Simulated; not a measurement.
# PbF2 (fluorite): energy and pressure against volume

Aim: for PbF2 (fluorite), map energy and pressure against volume.

Program: an electronic-structure code. Level of theory: DFT PBEsol, spin-orbit coupling, plane waves, PAW. These are calculated values, not measurements.

## (1) The starting structure

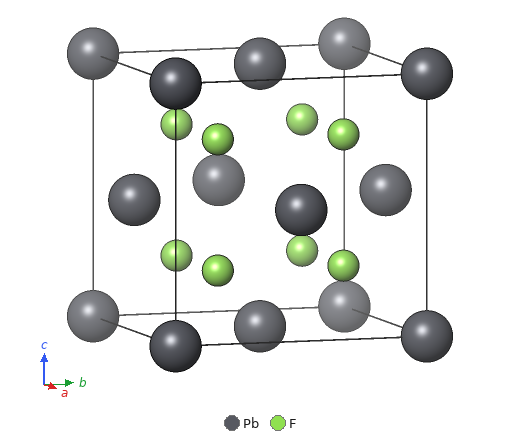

Start, viewed slightly off an axis; lead dark grey, fluorine green. Atoms on the faces are drawn again on the opposite ones. The cell drawn here is the conventional one.

Coordinates:

```
Pb F
1.0
     0.00000    3.02825    3.02825
     3.02825    0.00000    3.02825
     3.02825    3.02825    0.00000
Pb F
1 2
Direct
  0.00000 0.00000 0.00000
  0.25000 0.25000 0.25000
  0.75000 0.75000 0.75000
```

## (2) Volume × 1.06

Input file input.yaml:

```yaml
crystal:
  lattice:
    - [0.0, 3.0282500826, 3.0282500826]
    - [3.0282500826, 0.0, 3.0282500826]
    - [3.0282500826, 3.0282500826, 0.0]
  atoms:
    - { symbol: Pb, position: [0.0, 0.0, 0.0] }
    - { symbol: F, position: [0.25, 0.25, 0.25] }
    - { symbol: F, position: [0.75, 0.75, 0.75] }
scf:
  occupations: { method: fixed }
output:
  forces: true
  stress: true
  eigenvalues: true
  write_density: true
  write_potential: true
  elf: true
  volumetric_format: npy
hamiltonian:
  xc: pbesol
magnetization:
  noncollinear: true
  spin_orbit: true
basis:
  ecutwfc: 520
kpoints:
  mp_grid: { grid: [8, 8, 8] }
```

Run with:

```sh
$ dft run input.yaml --threads 1 --pin off --max-ram 4096MiB --backend cpu --events-out ev --progress --plain --runs-dir out
```

Standard output, cut to the lines that bear on the results:

```text
Warning: RAYON_NUM_THREADS=1 ignored (pool sized by the plan → 1); use --threads N
[...]
Pseudopotentials: kind: paw_fr
Pseudopotential: Pb, paw_fr, valence charge 14, recommended cutoff 420 eV (normal), Pb.paw#standard-fr
Pseudopotential: F, paw_fr, valence charge 7, recommended cutoff 420 eV (normal), F.paw#standard-fr
Functional definition: PBEsol
[...]
non-collinear run that drives no moment, with spin-orbit: no starting moment large enough to seed its density (crystal.atoms[].spin), no starting occupations that ask for one, no magnetisation constraint and no magnetic field, so the semilocal B_xc is pinned to zero
Crystal: 3 atoms, lattice volume = 55.540 Å³
Basis set: ecut = 520 eV, 1459 PW (Γ), exchange–correlation on 64×64×64 points (8 copies of the dense FFT grid, shifted against one another)
Bands: 36, of which v1, the nominal top of the filled ones, is band 28 counted from 1 (27 counted from 0)
Symmetry: 48 space group operations + 48 with time reversal
Magnetic group: BNS 225.117 (UNI 1619), of the structure as read, at distance tolerance 3.8e-5 Å
k-points: 29 of 512
Projection manifold: j_resolved (fully-relativistic pseudo-atomic orbitals)
[...]
SCF iter   1: F=—  HF=-13395.492414 eV  |F-HF|=—  |Δ(HF+E_count)|=         —  Δρ=8.65e-2  dr2=3.30e0  dr2_m=0.00e0 (ungated)  ethr=3.10e-3  |M|=0.00e0 ∫|m|=0.00e0 μB  |m|>n=0.0e0 m-floor=0.0e0 τ_xc=0.0e0  β_m=0.30  ⟨swp⟩=4.4  Hψ=2113  notcnv=0  defer=116
[...]
SCF iter   8: F=-13394.606816 eV  HF=-13394.606816 eV  |F-HF|=2.50e-9  |Δ(HF+E_count)|=   2.17e-8  Δρ=2.41e-6  dr2=3.87e-9  dr2_m=0.00e0 (ungated)  ethr=3.15e-10  |M|=0.00e0 ∫|m|=0.00e0 μB  |m|>n=0.0e0 m-floor=0.0e0 τ_xc=0.0e0  ⟨swp⟩=6.3  Hψ=3233  notcnv=0
[...]
SCF converged after 8 iterations
Magnetization: |M| = 0.0000 μB,  M = (+0.0000, +0.0000, +0.0000) μB
Absolute magnetization: 0.0000 μB (∫|m|)
  site 0: m = (+0.0000, +0.0000, +0.0000) μB, |m| = 0.0000 μB  (R = 1.08 Å)
  site 1: m = (+0.0000, +0.0000, +0.0000) μB, |m| = 0.0000 μB  (R = 1.08 Å)
  site 2: m = (+0.0000, +0.0000, +0.0000) μB, |m| = 0.0000 μB  (R = 1.08 Å)
Free energy (F): -13394.606816 eV
[...]
E sigma→0 (E₀):  -13394.606816 eV
Fermi energy:    3.914019 eV
[...]
--- Forces (eV/Å), atoms counted from 1 ---
  atom   1  Pb    -0.00000000     0.00000000    -0.00000000
  atom   2  F     -0.00000000     0.00000000    -0.00000000
  atom   3  F     -0.00000000    -0.00000000     0.00000000
[...]
--- Stress (GPa, compression-positive) ---
       -5.080862      -0.000000      -0.000000
       -0.000000      -5.080862      -0.000000
       -0.000000      -0.000000      -5.080862
  P = ⅓ Tr σ = -5.0809 GPa (-50.809 kbar)
--- Band table (eV; the first three rows and the last of 29) ---
[...]
```

Wall time 16 s (1 thread of AMD EPYC 7R43 (Zen 3), shared host); peak memory 0.54 GiB.

The maps below are laid out on this run's own conventional cell (a, b, c = 6.057, 6.057, 6.057 Å).

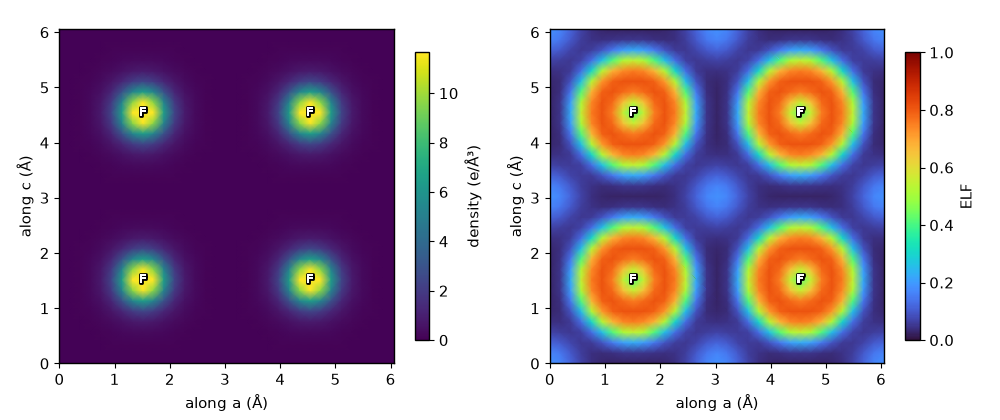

Density (left) and ELF (right) in a lattice plane of the grid's cell (edges 6.06 and 6.06 Å, at 0.250 of the third edge), which holds F. Only atoms in the plane are labelled. Both are smooth fields of the valence electrons: close to the nuclei they are not physical.

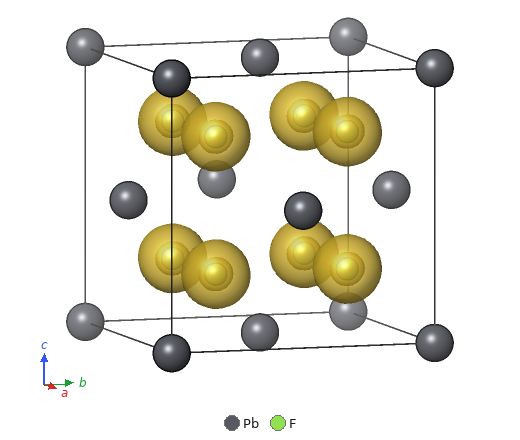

Surface of ELF = 0.75, drawn in one cell.

The highest ELF values outside the cores: 0.81 in the shell around F, 0.6 Å from F.

## (3) Volume × 1.03

input.yaml, as its differences from that of step 2:

```diff
@@ -2,5 +2,5 @@
   lattice:
-    - [0.0, 3.0282500826, 3.0282500826]
-    - [3.0282500826, 0.0, 3.0282500826]
-    - [3.0282500826, 3.0282500826, 0.0]
+    - [0.0, 2.9994078531, 2.9994078531]
+    - [2.9994078531, 0.0, 2.9994078531]
+    - [2.9994078531, 2.9994078531, 0.0]
   atoms:
@@ -15,6 +15,2 @@
   eigenvalues: true
-  write_density: true
-  write_potential: true
-  elf: true
-  volumetric_format: npy
 hamiltonian:
```

Run with:

```sh
$ dft run input.yaml --threads 1 --pin off --max-ram 4096MiB --backend cpu --events-out ev --progress --plain --runs-dir out
```

Standard output, cut to the lines that bear on the results:

```text
[...]
SCF converged after 7 iterations
Magnetization: |M| = 0.0000 μB,  M = (+0.0000, +0.0000, +0.0000) μB
Absolute magnetization: 0.0000 μB (∫|m|)
  site 0: m = (+0.0000, +0.0000, +0.0000) μB, |m| = 0.0000 μB  (R = 1.07 Å)
  site 1: m = (+0.0000, +0.0000, +0.0000) μB, |m| = 0.0000 μB  (R = 1.07 Å)
  site 2: m = (+0.0000, +0.0000, +0.0000) μB, |m| = 0.0000 μB  (R = 1.07 Å)
Free energy (F): -13394.649173 eV
[...]
E sigma→0 (E₀):  -13394.649173 eV
Fermi energy:    4.321896 eV
[...]
--- Forces (eV/Å), atoms counted from 1 ---
  atom   1  Pb     0.00000000    -0.00000000    -0.00000000
  atom   2  F      0.00000000     0.00000000     0.00000000
  atom   3  F     -0.00000000    -0.00000000    -0.00000000
[...]
--- Stress (GPa, compression-positive) ---
       -3.507701       0.000000       0.000000
       -0.000000      -3.507701      -0.000000
        0.000000      -0.000000      -3.507701
  P = ⅓ Tr σ = -3.5077 GPa (-35.077 kbar)
--- Band table (eV; the first three rows and the last of 29) ---
[...]
```

Run time: 8.5 s. Hardware: 1 thread of AMD EPYC 7R43 (Zen 3), shared host; peak memory 0.53 GiB.

## (4) Volume × 1.0

input.yaml, as its differences from that of step 3:

```diff
@@ -2,5 +2,5 @@
   lattice:
-    - [0.0, 2.9994078531, 2.9994078531]
-    - [2.9994078531, 0.0, 2.9994078531]
-    - [2.9994078531, 2.9994078531, 0.0]
+    - [0.0, 2.97, 2.97]
+    - [2.97, 0.0, 2.97]
+    - [2.97, 2.97, 0.0]
   atoms:
```

Run with:

```sh
$ dft run input.yaml --threads 1 --pin off --max-ram 4096MiB --backend cpu --events-out ev --progress --plain --runs-dir out
```

Standard output, cut to the lines that bear on the results:

```text
Warning: RAYON_NUM_THREADS=1 ignored (pool sized by the plan → 1); use --threads N
[...]
[... 4 set-up lines as earlier in the session ...]
[...]
non-collinear run that drives no moment, with spin-orbit: no starting moment large enough to seed its density (crystal.atoms[].spin), no starting occupations that ask for one, no magnetisation constraint and no magnetic field, so the semilocal B_xc is pinned to zero
Crystal: 3 atoms, lattice volume = 52.396 Å³
Basis set: ecut = 520 eV, 1411 PW (Γ), exchange–correlation on 64×64×64 points (8 copies of the dense FFT grid, shifted against one another)
Bands: 36, of which v1, the nominal top of the filled ones, is band 28 counted from 1 (27 counted from 0)
[...]
SCF converged after 8 iterations
Magnetization: |M| = 0.0000 μB,  M = (+0.0000, +0.0000, +0.0000) μB
Absolute magnetization: 0.0000 μB (∫|m|)
  site 0: m = (+0.0000, +0.0000, +0.0000) μB, |m| = 0.0000 μB  (R = 1.06 Å)
  site 1: m = (+0.0000, +0.0000, +0.0000) μB, |m| = 0.0000 μB  (R = 1.06 Å)
  site 2: m = (+0.0000, +0.0000, +0.0000) μB, |m| = 0.0000 μB  (R = 1.06 Å)
Free energy (F): -13394.674624 eV
[...]
E sigma→0 (E₀):  -13394.674624 eV
Fermi energy:    4.766074 eV
[...]
--- Forces (eV/Å), atoms counted from 1 ---
  atom   1  Pb     0.00000000    -0.00000000     0.00000000
  atom   2  F     -0.00000000    -0.00000000    -0.00000000
  atom   3  F      0.00000000     0.00000000    -0.00000000
[...]
--- Stress (GPa, compression-positive) ---
       -1.624901      -0.000000      -0.000000
       -0.000000      -1.624901       0.000000
        0.000000      -0.000000      -1.624901
  P = ⅓ Tr σ = -1.6249 GPa (-16.249 kbar)
--- Band table (eV; the first three rows and the last of 29) ---
[...]
```

Wall time 12 s (1 thread of AMD EPYC 7R43 (Zen 3), shared host); peak memory 0.53 GiB.

## (5) Volume × 0.97

input.yaml, as its differences from that of step 4:

```diff
@@ -2,5 +2,5 @@
   lattice:
-    - [0.0, 2.97, 2.97]
-    - [2.97, 0.0, 2.97]
-    - [2.97, 2.97, 0.0]
+    - [0.0, 2.9399979488, 2.9399979488]
+    - [2.9399979488, 0.0, 2.9399979488]
+    - [2.9399979488, 2.9399979488, 0.0]
   atoms:
@@ -15,2 +15,6 @@
   eigenvalues: true
+  write_density: true
+  write_potential: true
+  elf: true
+  volumetric_format: npy
 hamiltonian:
```

Run with:

```sh
$ dft run input.yaml --threads 1 --pin off --max-ram 4096MiB --backend cpu --events-out ev --progress --plain --runs-dir out
```

Standard output, cut to the lines that bear on the results:

```text
Warning: RAYON_NUM_THREADS=1 ignored (pool sized by the plan → 1); use --threads N
[...]
[... 4 set-up lines as earlier in the session ...]
[...]
non-collinear run that drives no moment, with spin-orbit: no starting moment large enough to seed its density (crystal.atoms[].spin), no starting occupations that ask for one, no magnetisation constraint and no magnetic field, so the semilocal B_xc is pinned to zero
Crystal: 3 atoms, lattice volume = 50.824 Å³
Basis set: ecut = 520 eV, 1363 PW (Γ), exchange–correlation on 64×64×64 points (8 copies of the dense FFT grid, shifted against one another)
Bands: 36, of which v1, the nominal top of the filled ones, is band 28 counted from 1 (27 counted from 0)
[...]
SCF converged after 7 iterations
Magnetization: |M| = 0.0000 μB,  M = (+0.0000, +0.0000, +0.0000) μB
Absolute magnetization: 0.0000 μB (∫|m|)
  site 0: m = (+0.0000, +0.0000, +0.0000) μB, |m| = 0.0000 μB  (R = 1.05 Å)
  site 1: m = (+0.0000, +0.0000, +0.0000) μB, |m| = 0.0000 μB  (R = 1.05 Å)
  site 2: m = (+0.0000, +0.0000, +0.0000) μB, |m| = 0.0000 μB  (R = 1.05 Å)
Free energy (F): -13394.679848 eV
[...]
E sigma→0 (E₀):  -13394.679848 eV
Fermi energy:    5.244182 eV
[...]
--- Forces (eV/Å), atoms counted from 1 ---
  atom   1  Pb    -0.00000000    -0.00000000     0.00000000
  atom   2  F     -0.00000000     0.00000000    -0.00000000
  atom   3  F      0.00000000    -0.00000000     0.00000000
[...]
--- Stress (GPa, compression-positive) ---
        0.626319      -0.000000       0.000000
       -0.000000       0.626319      -0.000000
        0.000000      -0.000000       0.626319
  P = ⅓ Tr σ = 0.6263 GPa (6.263 kbar)
--- Band table (eV; the first three rows and the last of 29) ---
[...]
```

Wall time 15 s (1 thread of AMD EPYC 7R43 (Zen 3), shared host); peak memory 0.53 GiB.

Axes a, b and c in the maps are those of this run's conventional cell (a, b, c = 5.880, 5.880, 5.880 Å).

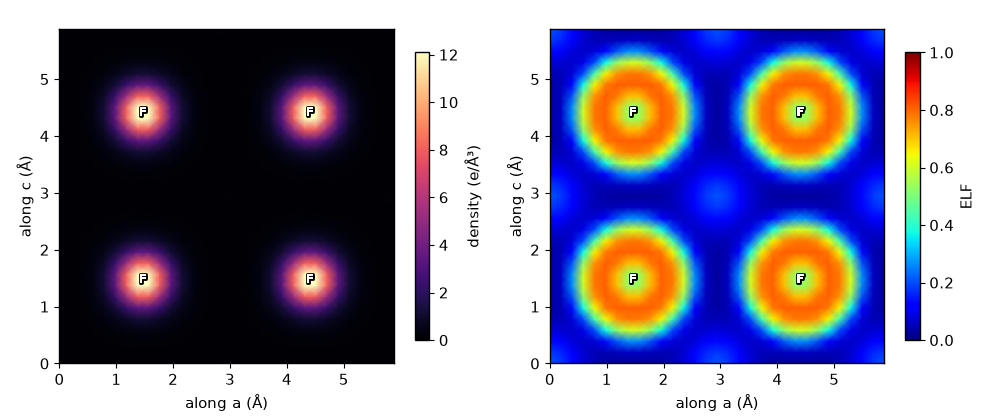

Density (left) and ELF (right) in a lattice plane of the grid's cell (edges 5.88 and 5.88 Å, at 0.250 of the third edge), which holds F. Only atoms in the plane are labelled. Both are smooth fields of the valence electrons: close to the nuclei they are not physical.

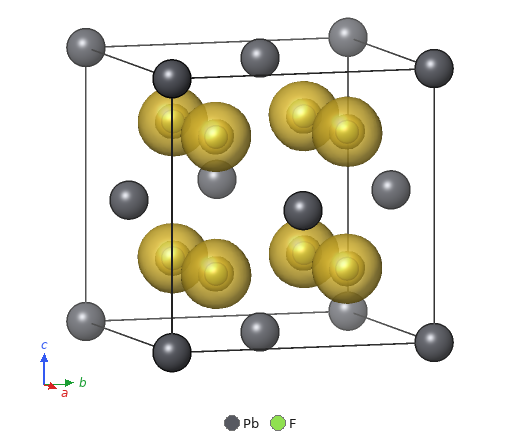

Surface of ELF = 0.75, drawn in one cell.

The highest ELF values outside the cores: 0.81 in the shell around F, 0.6 Å from F.

## (6) Volume × 0.94

input.yaml, as its differences from that of step 5:

```diff
@@ -2,5 +2,5 @@
   lattice:
-    - [0.0, 2.9399979488, 2.9399979488]
-    - [2.9399979488, 0.0, 2.9399979488]
-    - [2.9399979488, 2.9399979488, 0.0]
+    - [0.0, 2.9093707429, 2.9093707429]
+    - [2.9093707429, 0.0, 2.9093707429]
+    - [2.9093707429, 2.9093707429, 0.0]
   atoms:
@@ -15,6 +15,2 @@
   eigenvalues: true
-  write_density: true
-  write_potential: true
-  elf: true
-  volumetric_format: npy
 hamiltonian:
```

Run with:

```sh
$ dft run input.yaml --threads 1 --pin off --max-ram 4096MiB --backend cpu --events-out ev --progress --plain --runs-dir out
```

Standard output, cut to the lines that bear on the results:

```text
[...]
SCF converged after 7 iterations
Magnetization: |M| = 0.0000 μB,  M = (+0.0000, +0.0000, +0.0000) μB
Absolute magnetization: 0.0000 μB (∫|m|)
  site 0: m = (+0.0000, +0.0000, +0.0000) μB, |m| = 0.0000 μB  (R = 1.04 Å)
  site 1: m = (+0.0000, +0.0000, +0.0000) μB, |m| = 0.0000 μB  (R = 1.04 Å)
  site 2: m = (+0.0000, +0.0000, +0.0000) μB, |m| = 0.0000 μB  (R = 1.04 Å)
Free energy (F): -13394.660896 eV
[...]
E sigma→0 (E₀):  -13394.660896 eV
Fermi energy:    5.759115 eV
[...]
--- Forces (eV/Å), atoms counted from 1 ---
  atom   1  Pb     0.00000000    -0.00000000     0.00000000
  atom   2  F     -0.00000000    -0.00000000    -0.00000000
  atom   3  F     -0.00000000     0.00000000    -0.00000000
[...]
--- Stress (GPa, compression-positive) ---
        3.317105       0.000000       0.000000
       -0.000000       3.317105      -0.000000
        0.000000       0.000000       3.317105
  P = ⅓ Tr σ = 3.3171 GPa (33.171 kbar)
--- Band table (eV; the first three rows and the last of 29) ---
[...]
```

It took 8.6 s on 1 thread of AMD EPYC 7R43 (Zen 3), shared host; peak memory 0.52 GiB.

## (7) Volume × 0.91

input.yaml, as its differences from that of step 6:

```diff
@@ -2,5 +2,5 @@
   lattice:
-    - [0.0, 2.9093707429, 2.9093707429]
-    - [2.9093707429, 0.0, 2.9093707429]
-    - [2.9093707429, 2.9093707429, 0.0]
+    - [0.0, 2.8780847618, 2.8780847618]
+    - [2.8780847618, 0.0, 2.8780847618]
+    - [2.8780847618, 2.8780847618, 0.0]
   atoms:
```

Run with:

```sh
$ dft run input.yaml --threads 1 --pin off --max-ram 4096MiB --backend cpu --events-out ev --progress --plain --runs-dir out
```

Standard output, cut to the lines that bear on the results:

```text
Warning: RAYON_NUM_THREADS=1 ignored (pool sized by the plan → 1); use --threads N
[...]
[... 4 set-up lines as earlier in the session ...]
[...]
non-collinear run that drives no moment, with spin-orbit: no starting moment large enough to seed its density (crystal.atoms[].spin), no starting occupations that ask for one, no magnetisation constraint and no magnetic field, so the semilocal B_xc is pinned to zero
Crystal: 3 atoms, lattice volume = 47.680 Å³
Basis set: ecut = 520 eV, 1243 PW (Γ), exchange–correlation on 64×64×64 points (8 copies of the dense FFT grid, shifted against one another)
Bands: 36, of which v1, the nominal top of the filled ones, is band 28 counted from 1 (27 counted from 0)
[...]
SCF converged after 7 iterations
Magnetization: |M| = 0.0000 μB,  M = (+0.0000, +0.0000, +0.0000) μB
Absolute magnetization: 0.0000 μB (∫|m|)
  site 0: m = (+0.0000, +0.0000, +0.0000) μB, |m| = 0.0000 μB  (R = 1.03 Å)
  site 1: m = (+0.0000, +0.0000, +0.0000) μB, |m| = 0.0000 μB  (R = 1.03 Å)
  site 2: m = (+0.0000, +0.0000, +0.0000) μB, |m| = 0.0000 μB  (R = 1.03 Å)
Free energy (F): -13394.613045 eV
[...]
E sigma→0 (E₀):  -13394.613045 eV
Fermi energy:    6.314264 eV
[...]
--- Forces (eV/Å), atoms counted from 1 ---
  atom   1  Pb     0.00000000     0.00000000    -0.00000000
  atom   2  F     -0.00000000    -0.00000000     0.00000000
  atom   3  F     -0.00000000     0.00000000    -0.00000000
[...]
--- Stress (GPa, compression-positive) ---
        6.533821      -0.000000       0.000000
       -0.000000       6.533821      -0.000000
        0.000000      -0.000000       6.533821
  P = ⅓ Tr σ = 6.5338 GPa (65.338 kbar)
--- Band table (eV; the first three rows and the last of 29) ---
[...]
```

It took 8.2 s on 1 thread of AMD EPYC 7R43 (Zen 3), shared host; peak memory 0.52 GiB.

## (8) Equation of state

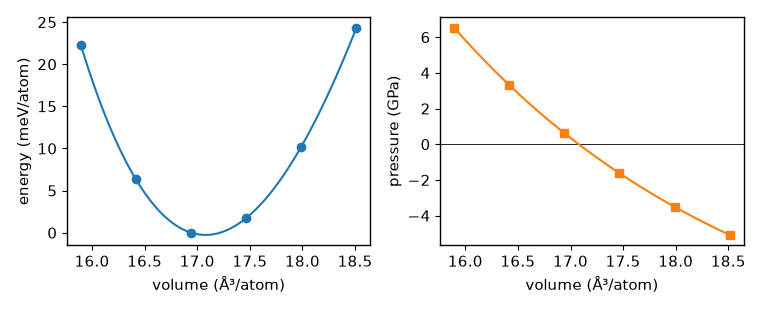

Energy and pressure against volume; lines are the Birch–Murnaghan fit to the energies.

## (9) Summary of results

```
step  volume (Å³/atom)  pressure (GPa)  energy above the lowest (meV/atom)  gap on the mesh (eV)   time
   2             18.51            -5.1                                24.3                  3.93   16 s
   3             17.99            -3.5                                10.2                  3.94  8.5 s
   4             17.47            -1.6                                 1.7                  3.94   12 s
   5             16.94             0.6                                 0.0                  3.93   15 s
   6             16.42             3.3                                 6.3                  3.92  8.6 s
   7             15.89             6.5                                22.3                  3.90  8.2 s
```

```
                                                 quantity          value
equilibrium volume of the third-order Birch–Murnaghan fit  17.08 Å³/atom
                    bulk modulus, its pressure derivative    76 GPa, 4.8
```

**Reading.** The fit holds to 0.01 meV/atom up to 7 GPa.

The gaps are Kohn-Sham values of a semilocal functional, not quasiparticle or optical gaps. Such gaps usually fall short of the measured ones.
